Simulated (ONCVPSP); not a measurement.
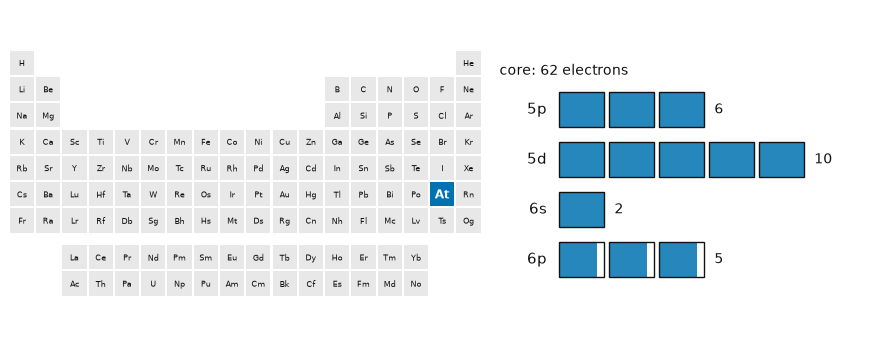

Fig. 1: Left, the place of astatine in the periodic table; right, the valence shells of the reference configuration: a box for each of the 2l + 1 orbitals, shaded by the share of the shell that is filled, with the electron count at the right.

**At: pseudopotential generation**

Astatine (At, Z = 85), core [Kr] 4d10 4f14 5s2, reference valence 5p6 5d10 6s2 6p5, valence charge 23. Level asked for: ONCV potential, PBE, fully relativistic, made with ONCVPSP 4.0.1.

Input:
```
# ATOM AND REFERENCE CONFIGURATION
# atsym  z   nc   nv     iexc    psfile
  At 85.00   11    4        4      upf
#
#   n    l    f
    1    0    2.00
    2    0    2.00
    2    1    6.00
    3    0    2.00
    3    1    6.00
    3    2   10.00
    4    0    2.00
    4    1    6.00
    4    2   10.00
    4    3   14.00
    5    0    2.00
    5    1    6.00
    5    2   10.00
    6    0    2.00
    6    1    5.00
#
# PSEUDOPOTENTIAL AND OPTIMIZATION
# lmax
    2
#
#   l,   rc,      ep,       ncon, nbas, qcut
    0    1.60    0.00    4    8    3.70
    1    1.55    0.00    4    9    8.90
    2    1.70    0.00    5    9    9.30
#
# LOCAL POTENTIAL
# lloc, lpopt,  rc(5),   dvloc0
    4    5    1.00    0.00
#
# VANDERBILT-KLEINMAN-BYLANDER PROJECTORs
# l, nproj, debl
    0    2    0.50
    1    2    3.60
    2    2    4.00
#
# MODEL CORE CHARGE
# icmod, fcfact, rcfact
    3    5.00    1.80
#
# LOG DERIVATIVE ANALYSIS
# epsh1, epsh2, depsh
   -6.00    5.00    0.04
#
# OUTPUT GRID
# rlmax, drl
    6.00    0.01
#
# TEST CONFIGURATIONS
# ncnf
    4
# nvcnf
#   n    l    f
    4
    5    1    6.00
    5    2   10.00
    6    0    2.00
    6    1    4.00
#
    4
    5    1    6.00
    5    2   10.00
    6    0    2.00
    6    1    3.00
#
    4
    5    1    6.00
    5    2   10.00
    6    0    2.00
    6    1    2.00
#
    4
    5    1    6.00
    5    2   10.00
    6    0    2.00
    6    1    4.50
#
```

Command:
```bash
oncvpspr.x < At.dat > At.out
```

Log (extracts):
```
ONCVPSP  (Optimized Norm-Conservinng Vanderbilt PSeudopotential)
relativistic version 4.0.1

#   n    l    f        energy (Ha)
    1    0    2.00    -3.5190512D+03
    2    0    2.00    -6.3733123D+02
    2    1    6.00    -5.1719035D+02    -6.1276679D+02
    3    0    2.00    -1.5546750D+02
    3    1    6.00    -1.2282496D+02    -1.4437183D+02
    3    2   10.00    -1.0029304D+02    -1.0482203D+02
    4    0    2.00    -3.6608324D+01
    4    1    6.00    -2.6363964D+01    -3.1744648D+01
    4    2   10.00    -1.7495770D+01    -1.8498715D+01
    4    3   14.00    -7.0090931D+00    -7.2477104D+00
    5    0    2.00    -6.8249729D+00
    5    1    6.00    -3.9942651D+00    -5.0896542D+00
    5    2   10.00    -1.3886953D+00    -1.5324458D+00
    6    0    2.00    -7.0694172D-01
    6    1    5.00    -2.1647346D-01    -3.2533481D-01

Reference configufation results
  iterations    25
  all-electron total energy (Ha)   -2.29276383D+04

Begin loop to  construct optimized pseudo wave functions
and semi-local pseudopoentials for all angular momenta

WARNING wellstate: negative energy specified for n= 7 l=  0
WARNING scattering state with energy  0.25000000
WARNING will be used for the first projector

   Wellstate for l =  0  n =  7 kap= -1
     eigenvalue =   0.2500
     asymptotic potential =   0.7500
     half-point radius =  5.1706

Calculating optimized projector #   1

 for l=   0

    Fraction of norm inside rc  0.296765
    Optimizing pswf for qcut=   3.69 a_B^-1,  ecut=   6.80 Ha
    Residual kinetic energy error=  4.41D-03 Ha
 ERROR pspot:  first pseudo wave function has node,          program will stop
 ERROR pspot: try changing psp parameters for this l
```

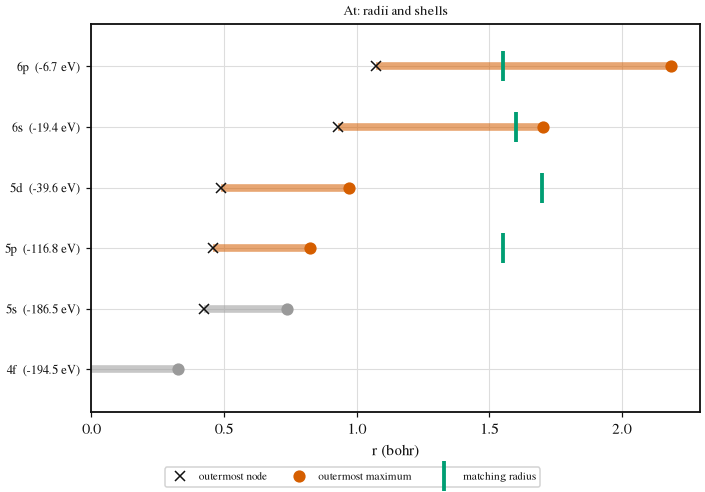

Fig. 2: Outer shells of the all-electron reference atom: each bar runs from the outermost node (or the nucleus) to the outermost maximum of u(r); the tick is the radius chosen for the pseudo-wave. Shells without a tick have no pseudo-wave of their own. Levels, nodes and maxima are from ld1.x, scalar-relativistic.

- Radii against the shells: 5p: 1.55 bohr, outside the maximum; 5d: 1.70 bohr, outside the maximum; 6s: 1.60 bohr, between node and maximum; 6p: 1.55 bohr, between node and maximum.

Outcome:

```
quantity                      value
 outcome        ended with an error
hardware  1 CPU thread, shared host
```

What went wrong:

The generator stopped with the message “ERROR pspot: first pseudo wave function has node, program will stop”. In words: the optimised pseudo-wave of the first projector has a node, so the radial equation cannot be inverted for a potential. It was at work on the s channel when it stopped.

Run time: the ONCVPSP run behind this lasted 0.45 s of wall time on one thread (processor not recorded).
